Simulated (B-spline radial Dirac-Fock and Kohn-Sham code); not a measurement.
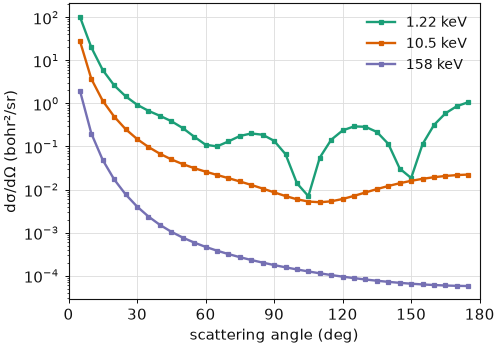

Differential cross section for elastic electron scattering against angle at 1.22 keV, 10.5 keV and 158 keV, computed at the marked angles. It refers to neutral Cm. Method: Dirac partial waves in the static Dirac–Fock field with Furness–McCarthy exchange, no polarisation or absorption (computed with a radial B-spline solver).

> By what factor does the cross section at 1.22 keV drop from 5° to 175°?

From 103 to 1.1 bohr²/sr, a factor of 96.

> Where are the minima at 1.22 keV?

Near 65° (0.10 bohr²/sr), 105° (0.0070 bohr²/sr) and 150° (0.019 bohr²/sr), to the spacing of the grid.
